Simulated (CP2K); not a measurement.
**CH4GeNP (SMILES N#[C][GeH2][PH2]): AM1**

Aim: the vertical ionisation energy of CH4GeNP at AM1, from 2 runs. 

The results are computed with CP2K 2026.2.

4 further runs of the same task are left out: 1 that didn't finish, 3 set aside as unsound or not needed.

### 1 The system as given

CH4GeNP: 8 atoms, total charge 0, spin state singlet. As SMILES, `N#[C][GeH2][PH2]`. The shape comes from GFN2-xTB, which is rough for such elements, and wasn't checked as a minimum. This is one conformer, not always the lowest.

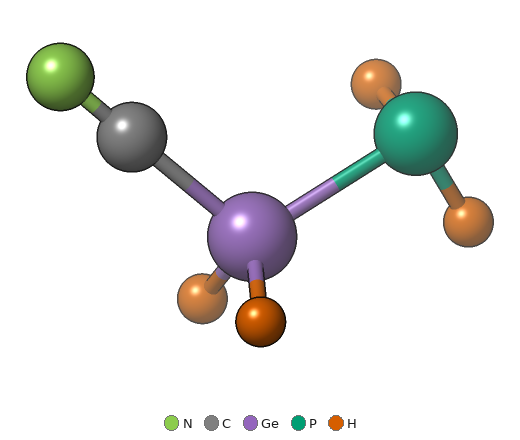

Viewed from a chosen angle; nitrogen green, carbon grey, germanium purple, phosphorus teal, hydrogen orange.

### 2 Energy and gradient at AM1

File molecule.pdb:

```
HETATM    1 N    MOL A   1       1.767  -0.796   2.281  1.00  0.00           N
HETATM    2 C    MOL A   1       1.200  -0.275   1.434  1.00  0.00           C
HETATM    3 Ge   MOL A   1       0.245   0.579   0.007  1.00  0.00          GE
HETATM    4 P    MOL A   1      -1.660  -0.611  -0.455  1.00  0.00           P
HETATM    5 H    MOL A   1       1.288   0.731  -1.077  1.00  0.00           H
HETATM    6 H    MOL A   1      -0.041   1.960   0.536  1.00  0.00           H
HETATM    7 H    MOL A   1      -1.850   0.053  -1.663  1.00  0.00           H
HETATM    8 H    MOL A   1      -0.947  -1.641  -1.063  1.00  0.00           H
END
```

File molecule.inp:

```
&FORCE_EVAL
    METHOD QS
    &DFT
        &QS
            METHOD AM1
            EPS_DEFAULT 1.0E-10
            &SE
                &COULOMB
                    CUTOFF [angstrom] 50
                    RC_RANGE [angstrom] 0
                &END
                &EXCHANGE
                    CUTOFF [angstrom] 50
                    RC_RANGE [angstrom] 0
                &END
            &END
        &END
        &POISSON
            PERIODIC NONE
            POISSON_SOLVER ANALYTIC
        &END
        &SCF
            SCF_GUESS ATOMIC
            EPS_SCF 1.0E-06
            MAX_SCF 100
            ADDED_MOS 4
            &DIAGONALIZATION
                ALGORITHM STANDARD
            &END
            &MIXING
                METHOD DIRECT_P_MIXING
                ALPHA 0.4
            &END
        &END
        &PRINT
            &MOMENTS
                PERIODIC F
                REFERENCE COM
                MAX_MOMENT 1
            &END
            &MO ON
                ENERGIES T
                OCCUPATION_NUMBERS T
                NDIGITS 6
                &EACH
                    QS_SCF 0
                &END
                ADD_LAST NUMERIC
            &END
            &HIRSHFELD OFF
            &END
        &END
    &END
    &SUBSYS
        &CELL
            ABC 11.6 11.6 11.9
            PERIODIC NONE
        &END
        &TOPOLOGY
            COORD_FILE_NAME molecule.pdb
            COORD_FILE_FORMAT PDB
            CONN_FILE_FORMAT OFF
            &CENTER_COORDINATES
            &END
        &END
    &END
    &PRINT
        &FORCES ON
        &END
    &END
&END

&GLOBAL
    PROJECT molecule
    RUN_TYPE ENERGY_FORCE
    PRINT_LEVEL MEDIUM
&END
```

Started as:

```sh
$ OMP_NUM_THREADS=1 cp2k.psmp molecule.inp > molecule.out
```

Standard output:

```text
CP2K| version string:                                       CP2K version 2026.2
[...]
 GLOBAL| Method name                                                        CP2K
[...]
 GLOBAL| Run type                                                   ENERGY_FORCE
[...]
                             - Atoms:                                          8
[...]
                             - Spherical basis functions:                     20
[...]
 Number of electrons:                                                         22
[...]
     1 P_Mix/Diag. 0.40E+00    0.0     0.84933332       -17.1655624178 -1.72E+01
[...]
    20 DIIS/Diag.  0.19E-06    0.0     0.00000034       -21.9831298783 -1.14E-12
  *** SCF run converged in    20 steps ***
  Core-core repulsion energy [eV]:                           1038.81660185830265
  Core Hamiltonian energy [eV]:                              -914.87042029910867
  Two-electron integral energy [eV]:                        -1444.27513409225412
  Electronic energy [eV]:                                   -1637.00798734523573
  Total energy [eV]:                                         -598.19138548693297
  Atomic reference energy [eV]:                               600.46073371710315
  Heat of formation [kcal/mol]:                                52.33241755536082
[...]
 SE_DIPOLE| Moment [Debye]         -0.41550580      -1.74188826       4.13588425
 SE_DIPOLE| Derivative [a.u.]       0.00000000       0.00000000       0.00000000
 ENERGY| Total FORCE_EVAL ( QS ) energy [hartree]            -21.983129878299454
 FORCES| Atomic forces [hartree/bohr]
 FORCES|   Atom     x               y               z               |f|
 FORCES|      1  2.58305937E-02 -2.21877348E-02  3.79637820E-02   5.09976852E-02
 FORCES|      2 -2.80387592E-02  2.31953742E-02 -4.20262802E-02   5.55914169E-02
 FORCES|      3  3.69981930E-03 -1.16490624E-02  1.84361300E-02   2.21196792E-02
 FORCES|      4  1.09442834E-02  2.37964266E-04 -2.27588048E-02   2.52546463E-02
 FORCES|      5  3.97476879E-03 -1.04894790E-03 -1.11746216E-02   1.19067731E-02
 FORCES|      6 -5.57462277E-03  1.12988774E-02  2.77829327E-03   1.29019364E-02
 FORCES|      7 -3.22402196E-03 -3.85886215E-03  9.52985452E-03   1.07751224E-02
 FORCES|      8 -7.61206122E-03  4.01239136E-03  7.25164672E-03   1.12529614E-02
 FORCES| Sum    -5.34294831E-16  4.44089210E-16  3.81639165E-16
 FORCES| Total atomic force                                       7.92675624E-16
[...]
```

Run time: 0.44 s. Hardware: 1 thread of Arm Neoverse N1, shared host; peak memory 0.14 GiB.

### 3 The doublet cation, same level

molecule.pdb is that of step 2.

File molecule.inp:

```
&global
    project_name molecule
    run_type ENERGY_FORCE
    print_level MEDIUM
&end global

&force_eval
    method QS
    &dft
        charge 1
        multiplicity 2
        unrestricted_kohn_sham T
        &qs
            method AM1
            eps_default 1.0E-10
            &se
                &coulomb
                    cutoff [angstrom] 50
                    rc_range [angstrom] 0
                &end coulomb
                &exchange
                    cutoff [angstrom] 50
                    rc_range [angstrom] 0
                &end exchange
            &end se
        &end qs
        &poisson
            periodic NONE
            poisson_solver ANALYTIC
        &end poisson
        &scf
            scf_guess ATOMIC
            eps_scf 1.0E-06
            max_scf 150
            added_mos 8
            &diagonalization
                algorithm STANDARD
            &end diagonalization
            &mixing
                method DIRECT_P_MIXING
                alpha 0.4
            &end mixing
        &end scf
        &print
            &moments
                periodic F
                reference COM
                max_moment 1
            &end moments
            &mo ON
                energies T
                occupation_numbers T
                ndigits 6
                &each
                    qs_scf 0
                &end each
                add_last NUMERIC
            &end mo
            &hirshfeld OFF
            &end hirshfeld
        &end print
    &end dft
    &subsys
        &cell
            abc [angstrom] 11.6 11.6 11.9
            periodic NONE
        &end cell
        &topology
            coord_file_name molecule.pdb
            coord_file_format PDB
            conn_file_format OFF
            &center_coordinates
            &end center_coordinates
        &end topology
    &end subsys
    ! extra output
    &print
        &forces ON
        &end forces
    &end print
&end force_eval
```

Started as:

```sh
$ OMP_NUM_THREADS=1 cp2k.psmp -i molecule.inp -o molecule.out
```

Standard output:

```text
CP2K| version string:                                       CP2K version 2026.2
[...]
 GLOBAL| Method name                                                        CP2K
[...]
 GLOBAL| Run type                                                   ENERGY_FORCE
[...]
                             - Atoms:                                          8
[...]
                             - Spherical basis functions:                     20
[...]
 Number of electrons:                                                         11
[...]
     1 P_Mix/Diag. 0.40E+00    0.0     0.42438591       -16.7702596586 -1.68E+01
[...]
    33 DIIS/Diag.  0.24E-06    0.0     0.00000056       -21.5987096961  3.65E-12
  *** SCF run converged in    33 steps ***
  Core-core repulsion energy [eV]:                           1038.81660185830265
  Core Hamiltonian energy [eV]:                              -880.43758470036835
  Two-electron integral energy [eV]:                        -1492.21959500726462
  Electronic energy [eV]:                                   -1626.54738220400054
  Total energy [eV]:                                         -587.73078034569789
  Atomic reference energy [eV]:                               600.46073371710315
  Heat of formation [kcal/mol]:                               293.55972187781532
[...]
 SE_DIPOLE| Moment [Debye]          4.81856253       0.28925134       5.56068344
 SE_DIPOLE| Derivative [a.u.]       0.00000000       0.00000000       0.00000000
 ENERGY| Total FORCE_EVAL ( QS ) energy [hartree]            -21.598709696057870
 FORCES| Atomic forces [hartree/bohr]
 FORCES|   Atom     x               y               z               |f|
 FORCES|      1  2.64031239E-02 -2.17713726E-02  3.82487075E-02   5.13233011E-02
 FORCES|      2 -3.56020061E-02  2.48508556E-02 -4.93604260E-02   6.57382652E-02
 FORCES|      3  3.34484607E-02  3.89772110E-03  4.81162309E-02   5.87295789E-02
 FORCES|      4  1.13541996E-02 -7.01981133E-03 -4.13728211E-02   4.34730483E-02
 FORCES|      5  3.95078988E-03 -4.15391464E-03 -1.88463138E-02   1.96989160E-02
 FORCES|      6 -8.77525996E-03  1.37031847E-02  3.69326510E-03   1.66860021E-02
 FORCES|      7 -1.43542597E-02 -6.68310595E-03  1.02936153E-02   1.88856345E-02
 FORCES|      8 -1.64250484E-02 -2.82355694E-03  9.22774203E-03   1.90500895E-02
 FORCES| Sum     1.49186219E-16  6.38378239E-16  2.01227923E-16
 FORCES| Total atomic force                                       6.85766711E-16
[...]
```

Wall time 0.53 s (1 thread of Arm Neoverse N1, shared host); peak memory 0.14 GiB.

### 4 Summary of results

At AM1:

| quantity | value |
| --- | --- |
| singlet CH4GeNP: total energy | -21.98313 Eh |
| singlet CH4GeNP: dipole moment | 4.51 D |
| singlet CH4GeNP: HOMO energy | -10.68 eV |
| singlet CH4GeNP: LUMO energy | -1.58 eV |
| singlet CH4GeNP: HOMO–LUMO gap | 9.10 eV |
| singlet CH4GeNP: heat of formation at this unrelaxed shape | 52.3 kcal/mol |
| singlet CH4GeNP: largest force on an atom | 2.859 eV/Å |
| doublet cation: total energy | -21.59871 Eh |
| doublet cation: HOMO energy (highest over α and β) | -16.88 eV |
| doublet cation: LUMO energy (lowest over α and β) | -10.24 eV |
| doublet cation: heat of formation at this unrelaxed shape | 293.6 kcal/mol |
| doublet cation: largest force on an atom | 3.380 eV/Å |
| vertical ionisation energy (to the doublet cation) | 10.461 eV |

**Reading.** The vertical ionisation energy comes to 10.46 eV (241 kcal/mol). The largest force (singlet CH4GeNP) is 2.86 eV/Å: the shape isn't a stationary point for this species at this level.
